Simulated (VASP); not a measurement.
**Run report: MgO, potential calculation**

The run: potential calculation of MgO (Fm-3m, 2 atoms in the cell). Method and program: Kohn-Sham DFT of a periodic cell, r2SCAN with rVV10, VASP PAW PBE potentials, recommended, no spin polarisation (VASP 6.6.1).

The structure was built on a prototype by a generator; it need not be a known phase. It belongs to a series of runs on one base structure; here: ladder = r2scan-rvv10.

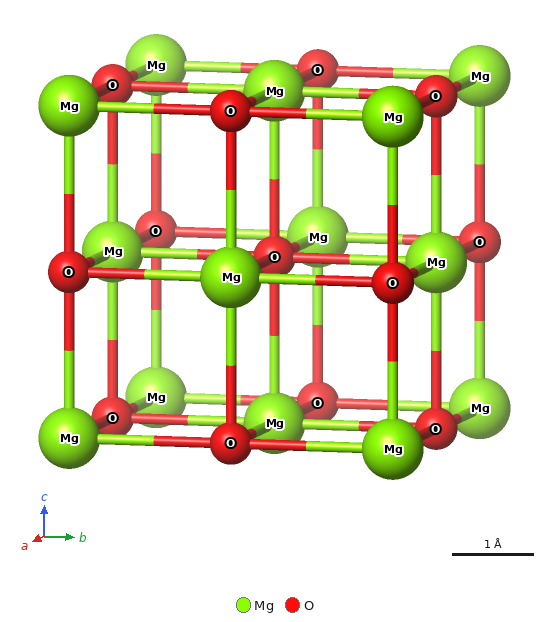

Fig. 1: The structure (ball-and-stick view of the cell 4 times as large as that of the calculation, set on its symmetry axes, seen slightly off an axis). Near neighbours in the crystal (not all of them lie inside the picture): Mg has 6 O at 2.09 Å; O has 6 Mg at 2.09 Å.

**Key numbers**

| quantity | value |
| --- | --- |
| outcome | converged |
| space group (tolerance 0.01 Å) | Fm-3m (225) |
| electrons treated | 8 |
| free energy | −15.8899 eV |
| Fermi energy of the self-consistent step | 3.099 eV |
| gap on the k-point mesh | 5.76 eV |
| pressure | 0.26 GPa |
| largest force (length of the vector) | under 0.001 eV/Å |
| hardware | 4 threads of Intel Xeon @ 2.50GHz (Skylake/Cascade Lake), 64 GiB of memory available, shared host |
| wall time | 51 s (CPU time 3.1 min) |
| peak memory | 0.21 GiB |

**INCAR**
```
  PREC = Accurate
  ENCUT = 520
  EDIFF = 1E-6
  ISMEAR = 0
  SIGMA = 0.02
  LREAL = F
  LASPH = T
  NELM = 100
  ALGO = Normal
  ISIF = 2
  LWAVE = F
  LCHARG = T
  METAGGA = R2SCAN
  LMIXTAU = T
  LUSE_VDW = T
  IVDW_NL = 2
  BPARAM = 11.95
  CPARAM = 0.0093
  LVHAR = T
  KPAR = 4
```

**KPOINTS**
```
Automatic mesh
0
Gamma
  12 12 12
```

**POSCAR**
```
MgO                                     
1.0
   -0.0000000000      2.0923003161      2.0923003161
    2.0923003161     -0.0000000000      2.0923003161
    2.0923003161      2.0923003161      0.0000000000
  Mg              O             
     1     1
Direct
     0.0000000000000000    0.0000000000000000    0.0000000000000000
     0.5000000000000000    0.5000000000000000    0.5000000000000000
```

Launch command:
```bash
cat potpaw_PBE.64/Mg/POTCAR potpaw_PBE.64/O/POTCAR > POTCAR
mpirun -np 4 vasp_std > vasp.out
```

**OSZICAR**
```
N       E                     dE             d eps       ncg     rms          rms(c)
DAV:   1     0.645910503812E+01    0.64591E+01   -0.51308E+03  1376   0.923E+02
DAV:   2    -0.192474689016E+02   -0.25707E+02   -0.24519E+02  1416   0.145E+02
DAV:   3    -0.195409889685E+02   -0.29352E+00   -0.29352E+00  1496   0.172E+01
DAV:   4    -0.195413876626E+02   -0.39869E-03   -0.39869E-03  1568   0.589E-01
DAV:   5    -0.195413880424E+02   -0.37982E-06   -0.37982E-06  1560   0.132E-02    0.676E+00
DAV:   6    -0.156803014752E+02    0.38611E+01   -0.47812E+00  1152   0.153E+01    0.200E+00
DAV:   7    -0.160609726719E+02   -0.38067E+00   -0.13224E+00  1168   0.967E+00    0.194E+00
DAV:   8    -0.157535390735E+02    0.30743E+00   -0.20263E+00  1152   0.123E+01    0.196E+00
DAV:   9    -0.158247719960E+02   -0.71233E-01   -0.66183E-01  1152   0.667E+00    0.429E-01
DAV:  10    -0.158894152374E+02   -0.64643E-01   -0.44419E-02  1160   0.216E+00    0.146E-01
DAV:  11    -0.158896769395E+02   -0.26170E-03   -0.45857E-04  1592   0.211E-01    0.103E-01
DAV:  12    -0.158897730388E+02   -0.96099E-04   -0.45337E-04  1232   0.210E-01    0.518E-02
DAV:  13    -0.158898003521E+02   -0.27313E-04   -0.48476E-04  1208   0.244E-01    0.387E-03
DAV:  14    -0.158898859089E+02   -0.85557E-04   -0.24337E-05  1168   0.802E-02    0.204E-03
DAV:  15    -0.158898762132E+02    0.96957E-05   -0.10462E-06  1440   0.114E-02    0.339E-03
DAV:  16    -0.158898839577E+02   -0.77445E-05   -0.95388E-07   648   0.858E-03    0.675E-04
DAV:  17    -0.158898828610E+02    0.10968E-05   -0.10055E-07   656   0.491E-03    0.160E-04
DAV:  18    -0.158898833430E+02   -0.48207E-06   -0.30806E-09   616   0.887E-04
   1 F= -.15889883E+02 E0= -.15889883E+02  d E =-.392217E-43
```

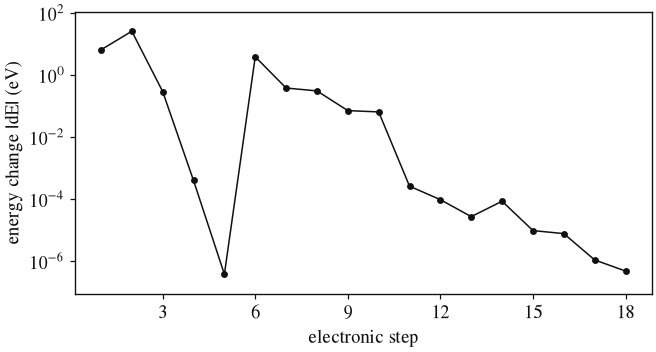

Fig. 2: Convergence of the self-consistent field: energy change |dE| against the electronic step. It takes 18 electronic steps. The density is held fixed in the first few steps, and dE rises again when its update begins.

**Parts of OUTCAR**
```
PREC = Accurate
   ENCUT = 520
   EDIFF = 1E-6
   ISMEAR = 0
   LREAL = F
   LASPH = T
   NELM = 100
   ISIF = 2
   METAGGA = R2SCAN
   IVDW_NL = 2
   BPARAM = 11.95

 ion  position               nearest neighbor table
   1  0.000  0.000  0.000-   2 2.09   2 2.09   2 2.09   2 2.09   2 2.09   2 2.09
   2  0.500  0.500  0.500-   1 2.09   1 2.09   1 2.09   1 2.09   1 2.09   1 2.09

  LATTYP: Found a face centered cubic cell.
 ALAT       =     4.1846006322

  Lattice vectors:

 A1 = (   0.0000000000,   2.0923003161,   2.0923003161)
 A2 = (   2.0923003161,   0.0000000000,   2.0923003161)
 A3 = (   2.0923003161,   2.0923003161,   0.0000000000)

Analysis of symmetry for initial positions (statically):
=====================================================================
 Subroutine PRICEL returns:
 Original cell was already a primitive cell.

 Routine SETGRP: Setting up the symmetry group for a
 face centered cubic supercell.

 Subroutine GETGRP returns: Found 48 space group operations
 (whereof 48 operations were pure point group operations)
 out of a pool of 48 trial point group operations.

The static configuration has the point symmetry O_h .

Analysis of symmetry for dynamics (positions and initial velocities):
=====================================================================
 Subroutine PRICEL returns:
 Original cell was already a primitive cell.

 Routine SETGRP: Setting up the symmetry group for a
 face centered cubic supercell.

 Subroutine GETGRP returns: Found 48 space group operations
 (whereof 48 operations were pure point group operations)
 out of a pool of 48 trial point group operations.

The dynamic configuration has the point symmetry O_h .

 Subroutine INISYM returns: Found 48 space group operations
 (whereof 48 operations are pure point group operations),
 and found     1 'primitive' translations

----------------------------------------------------------------------------------------

                                     Primitive cell

  volume of cell :      18.3190

  direct lattice vectors                    reciprocal lattice vectors
     0.000000000  2.092300316  2.092300316    -0.238971431  0.238971431  0.238971431
     2.092300316  0.000000000  2.092300316     0.238971431 -0.238971431  0.238971431
     2.092300316  2.092300316  0.000000000     0.238971431  0.238971431 -0.238971431

  length of vectors
     2.958959484  2.958959484  2.958959484     0.413910660  0.413910660  0.413910660

  position of ions in fractional coordinates (direct lattice)
     0.000000000  0.000000000  0.000000000
     0.500000000  0.500000000  0.500000000

  ion indices of the primitive-cell ions
   primitive index   ion index
                 1           1
                 2           2

----------------------------------------------------------------------------------------

 KPOINTS: Automatic mesh

Automatic generation of k-mesh.
 Grid dimensions read from file:
 generate k-points for:   12   12   12

 Generating k-lattice:

  Cartesian coordinates                     Fractional coordinates (reciprocal lattice)
    -0.019914286  0.019914286  0.019914286     0.083333333  0.000000000  0.000000000
     0.019914286 -0.019914286  0.019914286     0.000000000  0.083333333  0.000000000
     0.019914286  0.019914286 -0.019914286     0.000000000  0.000000000  0.083333333

  Length of vectors
     0.034492555  0.034492555  0.034492555

  Shift w.r.t. Gamma in fractional coordinates (k-lattice)
     0.000000000  0.000000000  0.000000000

 Subroutine IBZKPT returns following result:
 ===========================================

 Found     72 irreducible k-points:

 Following reciprocal coordinates:
            Coordinates               Weight
  0.000000  0.000000  0.000000      1.000000
  0.083333  0.000000  0.000000      8.000000
  0.166667  0.000000  0.000000      8.000000
  0.250000  0.000000  0.000000      8.000000
  0.333333  0.000000  0.000000      8.000000
  0.416667  0.000000  0.000000      8.000000
  0.500000  0.000000  0.000000      4.000000
  0.083333  0.083333  0.000000      6.000000
  0.166667  0.083333  0.000000     24.000000
  0.250000  0.083333  0.000000     24.000000
  0.333333  0.083333  0.000000     24.000000
  0.416667  0.083333  0.000000     24.000000
  0.500000  0.083333  0.000000     24.000000
 -0.416667  0.083333  0.000000     24.000000
 -0.333333  0.083333  0.000000     24.000000
 -0.250000  0.083333  0.000000     24.000000
 -0.166667  0.083333  0.000000     24.000000
 -0.083333  0.083333  0.000000     12.000000
  0.166667  0.166667  0.000000      6.000000
  0.250000  0.166667  0.000000     24.000000
  0.333333  0.166667  0.000000     24.000000
  0.416667  0.166667  0.000000     24.000000
  0.500000  0.166667  0.000000     24.000000
 -0.416667  0.166667  0.000000     24.000000
 [... further k-points ...]
   k-points           NKPTS =     72   k-points in BZ     NKDIM =     72   number of bands    NBANDS=      8
   number of dos      NEDOS =    301   number of ions     NIONS =      2
   total plane-waves  NPLWV =  13824
   dimension x,y,z NGX =    24 NGY =   24 NGZ =   24
   dimension x,y,z NGXF=    48 NGYF=   48 NGZF=   48
   ions per type =               1   1
   NGX,Y,Z   is equivalent  to a cutoff of  13.48, 13.48, 13.48 a.u.
   NGXF,Y,Z  is equivalent  to a cutoff of  26.97, 26.97, 26.97 a.u.
 SYSTEM =  unknown system
   PREC   = accura    normal or accurate (medium, high low for compatibility)
   ISTART =      0    job   : 0-new  1-cont  2-samecut
   ICHARG =      2    charge: 1-file 2-atom 10-const
   ISPIN  =      1    spin polarized calculation?
   LNONCOLLINEAR =      F non collinear calculations
   LSORBIT =      F    spin-orbit coupling
   LASPH  =      T    aspherical Exc in radial PAW
   ENCUT  =  520.0 eV  38.22 Ry    6.18 a.u.   5.50  5.50  5.50*2*pi/ulx,y,z
   NELM   =    100;   NELMIN=  2; NELMDL= -5     # of ELM steps
   EDIFF  = 0.1E-05   stopping-criterion for ELM
   LREAL  =      F    real-space projection
   EDIFFG = 0.1E-04   stopping-criterion for IOM
   NSW    =      0    number of steps for IOM
   IBRION =     -1    ionic relax: 0-MD 1-quasi-New 2-CG
   NFREE  =      0    steps in history (QN), initial steepest desc. (CG)
   ISIF   =      2    stress and relaxation
   ISYM   =      2    0-nonsym 1-usesym 2-fastsym
   POTIM  = 0.5000    time-step for ionic-motion
   TEBEG  =    0.0;   TEEND  =   0.0 temperature during run
   PSTRESS=    0.0 pullay stress
   NELECT =       8.0000    total number of electrons
   NUPDOWN=      -1.0000    fix difference up-down
   EMIN   =  10.00;   EMAX   =-10.00  energy-range for DOS
   EFERMI =   0.00;   METHOD = LEGACY
   ISMEAR =     0;   SIGMA  =   0.02  broadening in eV -4-tet -1-fermi 0-gaus
   EFERMI_NEDOS =   21; number of points for ismear=-14 and -15
   IALGO  =     38    algorithm
   IMIX   =      4    mixing-type and parameters
     AMIX     =   0.40;   BMIX     =  1.00
     AMIX_MAG =   1.60;   BMIX_MAG =  1.00
  volume/ion in A,a.u.               =       9.16        61.81
  Fermi-wavevector in a.u.,A,eV,Ry     =   1.242045  2.347125 20.989392  1.542677
  Thomas-Fermi vector in A             =   2.376417
   LORBIT       =      0    0 simple, 1 ext, 2 COOP (PROOUT), +10 PAW based schemes
   METAGGA = R2SCAN    functional components
   LHFCALC =     F    Hartree Fock is set to
   AEXX    =    0.0000 exact exchange contribution
   IVDW_NL    =     2    kernel type
   BPARAM     =11.9500
   IVDW    =     0    specifies the selected vdW correction
   LEPSILON=     F    determine dielectric tensor
   LRPA    =     F    only Hartree local field effects (RPA)
 non-spin polarized calculation
 Gauss-broadening in eV      SIGMA  =   0.02
  energy-cutoff  :      520.00
  volume of cell :       18.32
 maximum number of plane-waves:       531
 NGX is ok and might be reduce to    24
   NGX = 11   NGY = 11   NGZ = 11

 number of electron       8.0000003 magnetization

 Free energy of the ion-electron system (eV)
  ---------------------------------------------------
  ext. energy  EPLUGINS =         0.00000000
  ---------------------------------------------------
  free energy    TOTEN  =       -15.88988334 eV

  energy without entropy =      -15.88988334  energy(sigma->0) =      -15.88988334

 E-fermi :   3.0994     XC(G=0): -11.7378     alpha+bet :-13.4215

 val. band max:        2.9106275179   @ k =   0.0000   0.0000   0.0000
 cond. band min:       8.6710085978   @ k =   0.0000   0.0000   0.0000
 fundamental gap:      5.7603810799
 Fermi energy:         3.0994192048

 k-point     1 :       0.0000    0.0000    0.0000
  band No.  band energies     occupation
      1     -15.3961      2.00000
      2       2.9106      2.00000
      3       2.9106      2.00000
      4       2.9106      2.00000
      5       8.6710      0.00000
      6      19.8178      0.00000
      7      19.8178      0.00000
      8      19.8178      0.00000

 k-point     2 :       0.0833    0.0000    0.0000
  band No.  band energies     occupation
      1     -15.3206      2.00000
      2       2.4521      2.00000
      3       2.8600      2.00000
      4       2.8600      2.00000
      5       9.1163      0.00000
      6      18.8575      0.00000
      7      20.0024      0.00000
      8      20.0024      0.00000

 k-point     3 :       0.1667    0.0000    0.0000
  band No.  band energies     occupation
      1     -15.1075      2.00000
      2       1.4065      2.00000
      3       2.7248      2.00000
      4       2.7248      2.00000
      5      10.0914      0.00000
      6      17.4836      0.00000
      7      20.4457      0.00000
      8      20.4457      0.00000

 k-point     4 :       0.2500    0.0000    0.0000
  band No.  band energies     occupation
      1     -14.7977      2.00000
      2       0.2235      2.00000
      3       2.5473      2.00000
      4       2.5473      2.00000
      5      11.0447      0.00000
      6      16.6290      0.00000
      7      20.7871      0.00000
      8      20.7871      0.00000

 k-point     5 :       0.3333    0.0000    0.0000
  band No.  band energies     occupation
      1     -14.4621      2.00000
      2      -0.8240      2.00000
      3       2.3772      2.00000
      4       2.3772      2.00000
      5      11.6057      0.00000
      6      16.4758      0.00000
      7      20.7544      0.00000
      8      20.7544      0.00000

 [... the levels of 18 k-points are left out ...]

 k-point    24 :      -0.4167    0.1667    0.0000
  band No.  band energies     occupation
      1     -14.0074      2.00000
      2      -1.3952      2.00000
      3       1.2802      2.00000
      4       2.0815      2.00000
      5      12.9899      0.00000
      6      16.5965      0.00000
      7      18.4369      0.00000
      8      21.2223      0.00000

 [... further k-points ...]

------------------------ aborting loop because EDIFF is reached ----------------------------------------

  FORCE on cell =-STRESS in cart. coord.  units (eV):
  Direction    XX          YY          ZZ          XY          YZ          ZX
  --------------------------------------------------------------------------------------
  -------------------------------------------------------------------------------------
  Total        0.0296497      0.0296497      0.0296497      0.0000000      0.0000000      0.0000000
  in kB        2.5931546      2.5931546      2.5931546      0.0000000      0.0000000      0.0000000
  external PRESSURE =       2.5931546 kB  Pullay stress =       0.0000000 kB

 VOLUME and BASIS-vectors are now :
 -----------------------------------------------------------------------------
  energy-cutoff  :      520.00
  volume of cell :       18.32
      direct lattice vectors                 reciprocal lattice vectors
     0.000000000  2.092300316  2.092300316    -0.238971431  0.238971431  0.238971431
     2.092300316  0.000000000  2.092300316     0.238971431 -0.238971431  0.238971431
     2.092300316  2.092300316  0.000000000     0.238971431  0.238971431 -0.238971431

 POSITION                                       TOTAL-FORCE (eV/Angst)
 -----------------------------------------------------------------------------------
      0.00000      0.00000      0.00000        -0.000000     -0.000000     -0.000000
      2.09230      2.09230      2.09230         0.000000      0.000000      0.000000
 -----------------------------------------------------------------------------------
    total drift:                               -0.000000     -0.000000      0.000000

  FREE ENERGIE OF THE ION-ELECTRON SYSTEM (eV)
  ---------------------------------------------------
  free  energy   TOTEN  =       -15.8898833430 eV

  energy  without entropy=      -15.8898833430  energy(sigma->0) =      -15.88988334
```

**CONTCAR**
```
MgO
   1.00000000000000
     0.0000000000000000    2.0923003160999998    2.0923003160999998
     2.0923003160999998    0.0000000000000000    2.0923003160999998
     2.0923003160999998    2.0923003160999998    0.0000000000000000
  Mg              O
     1     1
Direct
     0.0000000000000000    0.0000000000000000    0.0000000000000000
     0.5000000000000000    0.5000000000000000    0.5000000000000000

  0.00000000E+00  0.00000000E+00  0.00000000E+00
  0.00000000E+00  0.00000000E+00  0.00000000E+00
```
